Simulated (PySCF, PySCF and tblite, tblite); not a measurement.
# C₅H₇ClO₄: a path driven as rotation about a bond, and NMR exchange, part 2 of 2

PySCF and tblite. Atoms count from 0. Earlier steps stand in the parts before.

### Step 9. The path in numbers

Job settings and geometry (Å):

```
{"job": {"smiles": "COC(=O)C(Cl)=C(O)OC", "charge": 0, "mult": 1, "motion": "rotation", "what": "diene or enone", "atoms": [2, 4], "drives": [{"terms": [["t", [1, 2, 4, 5], 0.25], ["t", [1, 2, 4, 6], 0.25], ["t", [3, 2, 4, 5], 0.25], ["t", [3, 2, 4, 6], 0.25]], "by": 180, "n": 12}], "study": "path", "level": {"kind": "nmr", "xc": "PBE0", "basis": "pcSseg-1"}, "fields": [80, 200, 250], "first": 5, "seed": 896, "kind": "path"}, "charge": 0, "multiplicity": 1}
C      3.538753     0.005863     0.483776
O      2.433321    -0.006268    -0.406174
C      1.230141     0.002471     0.155854
O      1.061133     0.019852     1.377504
C      0.128784    -0.009922    -0.769618
Cl     0.436851    -0.034247    -2.470671
C     -1.162883    -0.002491    -0.308318
O     -1.446213     0.016040     0.982821
O     -2.176366    -0.013601    -1.159258
C     -3.485053    -0.005086    -0.608629
H      3.517202     0.903735     1.105043
H      4.427236    -0.005817    -0.141828
H      3.513826    -0.871475     1.133596
H     -0.570906     0.022385     1.479976
H     -3.647274    -0.885280     0.016536
H     -4.159282    -0.016797    -1.461275
H     -3.646266     0.892668    -0.008694
```

What it wrote:

```text
stationary points (kcal/mol above the start)
  n  kind          group   xTB      DFT    lowest mode
  0  minimum      Cs       0.00     0.00      63.5
  1  saddle       C1      17.20    25.26     -82.0
  2  minimum      Cs       6.89     6.98      52.6

GFN2-xTB energies: T/K, barrier G, reaction G (kcal/mol), k forward, k back (1/s)
 150.00    16.74     6.90   2.53e-12     0.0285
 200.00    16.72     6.87   4.48e-06        143
 250.00    16.71     6.84     0.0258   2.44e+04
 298.15    16.70     6.80       7.07   6.82e+05
 350.00    16.71     6.76        536   8.89e+06
 400.00    16.73     6.72   1.21e+04   5.65e+07
 500.00    16.78     6.62   9.63e+05   7.56e+08

PBE0/pcSseg-1 + D3(BJ) energies: T/K, barrier G, reaction G (kcal/mol), k forward, k back (1/s)
 150.00    24.81     7.00   4.44e-24   6.92e-14
 200.00    24.79     6.97   6.83e-15   2.79e-07
 250.00    24.78     6.93   2.28e-09    0.00262
 298.15    24.77     6.90   8.61e-06      0.979
 350.00    24.78     6.86    0.00491       93.6
 400.00    24.80     6.81      0.473   2.49e+03
 500.00    24.85     6.72        286   2.48e+05
```

Barriers by level (kcal/mol; entropies in cal/(mol K)). Zero-point and thermal terms come from xTB in every row. ΔG‡ leaves symmetry out; the rate counts equivalent paths (a factor of 2); effective ΔG‡, where given, is the barrier that would give that rate by Eyring's equation alone:

```csv
level,ΔE‡,with zero-point,ΔH‡,ΔS‡,ΔG‡ (298 K),ΔE of reaction,k at 298 K (1/s),effective ΔG‡
GFN2-xTB,17.20,16.88,16.92,0.7,16.70,6.89,7.1,16.29
PBE0/pcSseg-1 + D3(BJ),25.26,24.95,24.99,0.7,24.77,6.98,8.6e-06,24.36
```

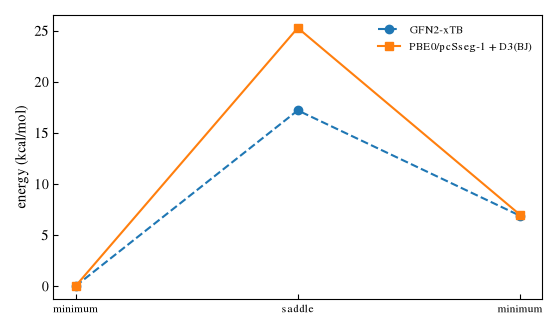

The xTB stationary points, at both levels.

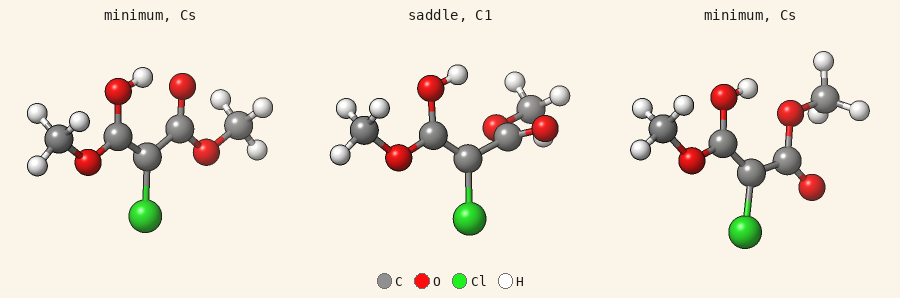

The stationary points in order.

Sites that the driver pairs across this motion, and where their lines would merge (no couplings; faster rotations or exchange between molecules can average them sooner):

```csv
nucleus,sites: shielding (ppm),proton frequency (MHz),spread (Hz),coalescence (K),lines at 298 K
$^{17}$O,O3: 11.8; O3 (end): -82.8,250,3206,not given,–
$^{1}$H,H13: 17.96; H13 (end): 22.36,250,1102,not given,–
$^{13}$C,C2: 8.1; C2 (end): 19.3,250,703,not given,–
$^{17}$O,O1: 159.3; O1 (end): 177.1,250,605,not given,–
$^{17}$O,O7: 168.2; O7 (end): 180.8,250,429,not given,–
$^{13}$C,C6: 9.5; C6 (end): 13.2,250,233,not given,–
$^{13}$C,C4: 100.5; C4 (end): 97.0,250,217,not given,–
$^{17}$O,O8: 197.2; O8 (end): 202.6,250,183,not given,–
```

A dash: the driver gave no coalescence for this row (it judged the minor form too scarce).

Rows that set an atom against itself at the end compare its shielding in the two forms.

Lines of quadrupolar nuclei are broad, so their coalescence could hardly be seen.

### Step 10. Shieldings, start: PBE0/pcseg-1

Job settings and geometry (Å):

```
{"job": {"kind": "nmr", "xc": "PBE0", "basis": "pcseg-1", "pop": false}, "charge": 0, "multiplicity": 1}
C      3.538753     0.005863     0.483776
O      2.433321    -0.006268    -0.406174
C      1.230141     0.002471     0.155854
O      1.061133     0.019852     1.377504
C      0.128784    -0.009922    -0.769618
Cl     0.436851    -0.034247    -2.470671
C     -1.162883    -0.002491    -0.308318
O     -1.446213     0.016040     0.982821
O     -2.176366    -0.013601    -1.159258
C     -3.485053    -0.005086    -0.608629
H      3.517202     0.903735     1.105043
H      4.427236    -0.005817    -0.141828
H      3.513826    -0.871475     1.133596
H     -0.570906     0.022385     1.479976
H     -3.647274    -0.885280     0.016536
H     -4.159282    -0.016797    -1.461275
H     -3.646266     0.892668    -0.008694
```

What it wrote:

```text
coarse grid: 15744 points
cycle   1  E = -954.7464459017  dE =  1.907e+00  |g| = 9.736e-01  |ddm| = 4.458e+00
cycle   2  E = -954.4034885761  dE =  3.430e-01  |g| = 1.665e+00  |ddm| = 2.252e+00
cycle   3  E = -954.9138635686  dE = -5.104e-01  |g| = 2.373e-01  |ddm| = 1.642e+00
cycle   4  E = -954.9238399421  dE = -9.976e-03  |g| = 1.003e-01  |ddm| = 2.999e-01
cycle   5  E = -954.9256311984  dE = -1.791e-03  |g| = 2.019e-02  |ddm| = 7.994e-02
cycle   6  E = -954.9257094410  dE = -7.824e-05  |g| = 7.945e-03  |ddm| = 3.005e-02
cycle   7  E = -954.9257235941  dE = -1.415e-05  |g| = 1.515e-03  |ddm| = 1.068e-02
cycle   8  E = -954.9257240629  dE = -4.688e-07  |g| = 6.467e-04  |ddm| = 2.260e-03
final grid: 150224 points
cycle   9  E = -955.0246984113  dE = -1.908e-05  |g| = 1.498e-02  |ddm| = 3.380e-02
cycle  10  E = -955.0246414969  dE =  5.691e-05  |g| = 2.304e-02  |ddm| = 2.901e-02
cycle  11  E = -955.0247403118  dE = -9.881e-05  |g| = 2.397e-03  |ddm| = 1.923e-02
cycle  12  E = -955.0247415233  dE = -1.212e-06  |g| = 3.874e-04  |ddm| = 2.453e-03
cycle  13  E = -955.0247415484  dE = -2.505e-08  |g| = 1.644e-04  |ddm| = 4.491e-04
cycle  14  E = -955.0247415535  dE = -5.136e-09  |g| = 4.254e-05  |ddm| = 1.762e-04
cycle  15  E = -955.0247415539  dE = -3.884e-10  |g| = 1.347e-05  |ddm| = 6.472e-05
converged SCF energy = -955.0247415539

GIAO shielding tensors (ppm)
atom      isotropic    diamagn.    paramagn.     s11        s22        s33       span
  0 C      142.545     241.025     -98.480    112.016    127.112    188.507     76.490
  1 O      171.460     399.231    -227.772     21.167    229.759    263.453    242.286
  2 C       20.225     252.155    -231.931    -51.994     21.892     90.776    142.770
  3 O       31.922     406.814    -374.891   -135.716    -81.711    313.194    448.910
  4 C      105.729     257.438    -151.709     69.083    122.129    125.976     56.894
  5 Cl     864.471    1148.654    -284.183    760.885    831.829   1000.699    239.814
  6 C       21.956     252.813    -230.857    -54.408     24.974     95.302    149.710
  7 O      180.664     399.153    -218.489     81.786    181.983    278.221    196.435
  8 O      208.406     397.658    -189.252    104.425    239.480    281.313    176.888
  9 C      141.289     241.300    -100.011    111.421    122.612    189.835     78.414
 10 H       27.804      27.596       0.208     23.787     25.549     34.076     10.289
 11 H       27.836      26.525       1.310     23.677     26.164     33.666      9.988
 12 H       27.797      27.600       0.197     23.782     25.550     34.061     10.279
 13 H       18.460      32.687     -14.226      5.039     16.435     33.907     28.868
 14 H       27.758      27.531       0.227     23.743     25.533     33.998     10.255
 15 H       27.718      26.282       1.437     23.471     25.933     33.752     10.282
 16 H       27.758      27.529       0.229     23.743     25.532     33.998     10.255
```

It took 23 s on 1 thread of Arm Neoverse V2, shared host; peak memory 0.85 GiB.

This run: HOMO -6.46 eV, LUMO -0.72 eV; dipole 1.65 D.

### Step 11. Single-point energy, saddle of leg 1: PBE0/pcseg-1

Job settings and geometry (Å):

```
{"job": {"kind": "sp", "xc": "PBE0", "basis": "pcseg-1", "pop": false}, "charge": 0, "multiplicity": 1}
C      3.253505     0.500569     0.720125
O      1.992754     0.458313     0.057757
C      1.359776    -0.715486    -0.005871
O      1.743181    -1.727420     0.516018
C      0.102076    -0.584480    -0.806096
Cl     0.285635    -1.019640    -2.470980
C     -1.082599    -0.175691    -0.327788
O     -1.279136     0.159700     0.971668
O     -2.156150    -0.081581    -1.119417
C     -3.372653     0.326959    -0.517491
H      3.270386     1.402933     1.329006
H      4.044800     0.542187    -0.029199
H      3.380196    -0.388556     1.340494
H     -0.479225     0.016740     1.488477
H     -3.676479    -0.370700     0.265826
H     -4.104366     0.328099    -1.321876
H     -3.281702     1.328057    -0.090654
```

What it wrote:

```text
coarse grid: 15744 points
cycle   1  E = -954.6866886114  dE =  1.859e+00  |g| = 1.011e+00  |ddm| = 4.430e+00
cycle   2  E = -954.2569337571  dE =  4.298e-01  |g| = 1.824e+00  |ddm| = 2.315e+00
cycle   3  E = -954.8628987738  dE = -6.060e-01  |g| = 3.122e-01  |ddm| = 1.716e+00
cycle   4  E = -954.8805313716  dE = -1.763e-02  |g| = 1.080e-01  |ddm| = 3.252e-01
cycle   5  E = -954.8826074188  dE = -2.076e-03  |g| = 2.173e-02  |ddm| = 8.164e-02
cycle   6  E = -954.8826915087  dE = -8.409e-05  |g| = 1.048e-02  |ddm| = 3.314e-02
cycle   7  E = -954.8827153666  dE = -2.386e-05  |g| = 2.470e-03  |ddm| = 1.257e-02
cycle   8  E = -954.8827166204  dE = -1.254e-06  |g| = 8.010e-04  |ddm| = 2.996e-03
final grid: 150224 points
cycle   9  E = -954.9845365279  dE = -1.808e-05  |g| = 1.437e-02  |ddm| = 3.591e-02
cycle  10  E = -954.9844800278  dE =  5.650e-05  |g| = 2.262e-02  |ddm| = 2.741e-02
cycle  11  E = -954.9845745296  dE = -9.450e-05  |g| = 2.972e-03  |ddm| = 1.853e-02
cycle  12  E = -954.9845763739  dE = -1.844e-06  |g| = 4.554e-04  |ddm| = 2.775e-03
cycle  13  E = -954.9845764113  dE = -3.740e-08  |g| = 1.645e-04  |ddm| = 4.707e-04
cycle  14  E = -954.9845764160  dE = -4.638e-09  |g| = 6.486e-05  |ddm| = 1.890e-04
cycle  15  E = -954.9845764169  dE = -9.525e-10  |g| = 1.657e-05  |ddm| = 8.086e-05
converged SCF energy = -954.9845764169
```

Run time: 12 s. Hardware: 1 thread of Arm Neoverse V2, shared host; peak memory 0.67 GiB.

Key values: HOMO -6.24 eV, LUMO -0.71 eV; dipole 3.81 D.

### Step 12. Shieldings, end: PBE0/pcseg-1

Job settings and geometry (Å):

```
{"job": {"kind": "nmr", "xc": "PBE0", "basis": "pcseg-1", "pop": false}, "charge": 0, "multiplicity": 1}
C      2.923574     0.358892     1.078934
O      1.599441     0.204165     0.580142
C      1.473168    -0.673438    -0.472289
O      2.421652    -1.256559    -0.923469
C      0.101365    -0.785784    -0.931967
Cl    -0.134719    -1.876522    -2.258296
C     -0.992244    -0.138591    -0.437534
O     -0.959335     0.727277     0.578985
O     -2.182789    -0.359888    -0.978035
C     -3.291593     0.335008    -0.430248
H      2.855771     1.072528     1.896042
H      3.581101     0.733290     0.292898
H      3.307126    -0.599040     1.433387
H     -0.042459     0.816772     0.899464
H     -3.430260     0.079071     0.622184
H     -4.151047     0.012072    -1.012502
H     -3.158154     1.414962    -0.520879
```

What it wrote:

```text
coarse grid: 15744 points
cycle   1  E = -954.7115213840  dE =  1.884e+00  |g| = 1.013e+00  |ddm| = 4.486e+00
cycle   2  E = -954.1687663859  dE =  5.428e-01  |g| = 1.950e+00  |ddm| = 3.201e+00
cycle   3  E = -954.8944011136  dE = -7.256e-01  |g| = 3.076e-01  |ddm| = 2.501e+00
cycle   4  E = -954.9106401651  dE = -1.624e-02  |g| = 1.103e-01  |ddm| = 3.437e-01
cycle   5  E = -954.9127286959  dE = -2.089e-03  |g| = 2.571e-02  |ddm| = 9.330e-02
cycle   6  E = -954.9128631590  dE = -1.345e-04  |g| = 9.858e-03  |ddm| = 3.993e-02
cycle   7  E = -954.9128851193  dE = -2.196e-05  |g| = 2.184e-03  |ddm| = 1.392e-02
cycle   8  E = -954.9128860582  dE = -9.389e-07  |g| = 9.623e-04  |ddm| = 3.049e-03
final grid: 150224 points
cycle   9  E = -955.0137683091  dE = -1.739e-05  |g| = 1.509e-02  |ddm| = 3.559e-02
cycle  10  E = -955.0137071744  dE =  6.113e-05  |g| = 2.360e-02  |ddm| = 3.214e-02
cycle  11  E = -955.0138107482  dE = -1.036e-04  |g| = 2.693e-03  |ddm| = 2.183e-02
cycle  12  E = -955.0138122204  dE = -1.472e-06  |g| = 4.514e-04  |ddm| = 2.866e-03
cycle  13  E = -955.0138122565  dE = -3.610e-08  |g| = 1.621e-04  |ddm| = 4.869e-04
cycle  14  E = -955.0138122613  dE = -4.819e-09  |g| = 5.308e-05  |ddm| = 1.905e-04
cycle  15  E = -955.0138122620  dE = -6.362e-10  |g| = 1.668e-05  |ddm| = 8.020e-05
converged SCF energy = -955.0138122620

GIAO shielding tensors (ppm)
atom      isotropic    diamagn.    paramagn.     s11        s22        s33       span
  0 C      143.249     240.441     -97.192    111.223    129.804    188.721     77.498
  1 O      186.281     408.526    -222.245     30.950    233.053    294.838    263.888
  2 C       32.085     249.757    -217.672    -61.399     77.252     80.403    141.802
  3 O      -54.211     397.906    -452.118   -319.927   -161.346    318.639    638.566
  4 C      102.209     254.423    -152.213     80.013    111.475    115.140     35.128
  5 Cl     834.477    1146.827    -312.350    744.702    767.180    991.549    246.847
  6 C       25.421     251.918    -226.497    -51.634     32.243     95.654    147.288
  7 O      193.867     398.794    -204.927    114.670    198.319    268.611    153.941
  8 O      213.094     395.992    -182.898    119.270    241.872    278.140    158.871
  9 C      141.113     242.182    -101.069    111.778    121.754    189.807     78.030
 10 H       28.114      28.467      -0.353     24.043     26.470     33.829      9.786
 11 H       27.720      27.477       0.243     23.626     25.325     34.210     10.584
 12 H       27.715      27.525       0.190     23.624     25.323     34.199     10.574
 13 H       22.774      35.260     -12.486     10.983     21.065     36.274     25.291
 14 H       27.836      28.166      -0.330     23.827     25.620     34.062     10.235
 15 H       27.711      26.333       1.379     23.420     25.937     33.777     10.357
 16 H       27.833      28.119      -0.286     23.821     25.625     34.053     10.232
```

It took 25 s on 1 thread of Arm Neoverse V2, shared host; peak memory 0.85 GiB.

Key values: HOMO -6.49 eV, LUMO -0.70 eV; dipole 5.37 D.

### Step 13. Second level: PBE0/pcseg-1 + D3(BJ)

Job settings and geometry (Å):

```
{"job": {"smiles": "COC(=O)C(Cl)=C(O)OC", "charge": 0, "mult": 1, "motion": "rotation", "what": "diene or enone", "atoms": [2, 4], "drives": [{"terms": [["t", [1, 2, 4, 5], 0.25], ["t", [1, 2, 4, 6], 0.25], ["t", [3, 2, 4, 5], 0.25], ["t", [3, 2, 4, 6], 0.25]], "by": 180, "n": 12}], "study": "path", "level": {"kind": "nmr", "xc": "PBE0", "basis": "pcseg-1", "wide": true}, "fields": [80, 200, 250], "first": 5, "seed": 896, "kind": "pathvar"}, "charge": 0, "multiplicity": 1}
C      3.538753     0.005863     0.483776
O      2.433321    -0.006268    -0.406174
C      1.230141     0.002471     0.155854
O      1.061133     0.019852     1.377504
C      0.128784    -0.009922    -0.769618
Cl     0.436851    -0.034247    -2.470671
C     -1.162883    -0.002491    -0.308318
O     -1.446213     0.016040     0.982821
O     -2.176366    -0.013601    -1.159258
C     -3.485053    -0.005086    -0.608629
H      3.517202     0.903735     1.105043
H      4.427236    -0.005817    -0.141828
H      3.513826    -0.871475     1.133596
H     -0.570906     0.022385     1.479976
H     -3.647274    -0.885280     0.016536
H     -4.159282    -0.016797    -1.461275
H     -3.646266     0.892668    -0.008694
```

What it wrote:

```text
stationary points (kcal/mol above the start)
  n  kind          group   xTB      DFT    lowest mode
  0  minimum      Cs       0.00     0.00      63.5
  1  saddle       C1      17.20    25.26     -82.0
  2  minimum      Cs       6.89     6.79      52.6

GFN2-xTB energies: T/K, barrier G, reaction G (kcal/mol), k forward, k back (1/s)
 150.00    16.74     6.90   2.53e-12     0.0285
 200.00    16.72     6.87   4.48e-06        143
 250.00    16.71     6.84     0.0258   2.44e+04
 298.15    16.70     6.80       7.07   6.82e+05
 350.00    16.71     6.76        536   8.89e+06
 400.00    16.73     6.72   1.21e+04   5.65e+07
 500.00    16.78     6.62   9.63e+05   7.56e+08

PBE0/pcSseg-1 + D3(BJ) energies: T/K, barrier G, reaction G (kcal/mol), k forward, k back (1/s)
 150.00    24.81     7.00   4.44e-24   6.92e-14
 200.00    24.79     6.97   6.83e-15   2.79e-07
 250.00    24.78     6.93   2.28e-09    0.00262
 298.15    24.77     6.90   8.61e-06      0.979
 350.00    24.78     6.86    0.00491       93.6
 400.00    24.80     6.81      0.473   2.49e+03
 500.00    24.85     6.72        286   2.48e+05

PBE0/pcseg-1 + D3(BJ) energies: T/K, barrier G, reaction G (kcal/mol), k forward, k back (1/s)
 150.00    24.80     6.81   4.53e-24   3.75e-14
 200.00    24.78     6.78   6.93e-15   1.76e-07
 250.00    24.77     6.74   2.31e-09    0.00182
 298.15    24.77     6.71    8.7e-06      0.719
 350.00    24.77     6.67    0.00495         72
 400.00    24.79     6.62      0.477   1.98e+03
 500.00    24.84     6.53        288   2.06e+05
```

Barriers by level (kcal/mol; entropies in cal/(mol K)). Zero-point and thermal terms come from xTB in every row. ΔG‡ leaves symmetry out; the rate counts equivalent paths (a factor of 2); effective ΔG‡, where given, is the barrier that would give that rate by Eyring's equation alone:

```csv
level,ΔE‡,with zero-point,ΔH‡,ΔS‡,ΔG‡ (298 K),ΔE of reaction,k at 298 K (1/s),effective ΔG‡
GFN2-xTB,17.20,16.88,16.92,0.7,16.70,6.89,7.1,16.29
PBE0/pcSseg-1 + D3(BJ),25.26,24.95,24.99,0.7,24.77,6.98,8.6e-06,24.36
PBE0/pcseg-1 + D3(BJ),25.26,24.94,24.98,0.7,24.77,6.79,8.7e-06,24.36
```

### Step 14. What came out

What follows sums up all 2 parts.

| quantity | value |
| --- | --- |
| barrier (PBE0/pcSseg-1 + D3(BJ)) | ΔE‡ 25.3, ΔG‡(298 K) 24.8 kcal/mol |
| barrier (GFN2-xTB) | ΔE‡ 17.2 kcal/mol |
| rate at 298 K | 8.6e-06 s⁻¹ |
| end of the path | 7.0 kcal/mol from the start |

In words: The barrier is 25.3 kcal/mol at the DFT level (xTB: 17.2); with thermal terms and the count of paths the DFT value gives a rate of 8.6e-06 s⁻¹ at 298 K. An error of 1.4 kcal/mol changes that rate tenfold.
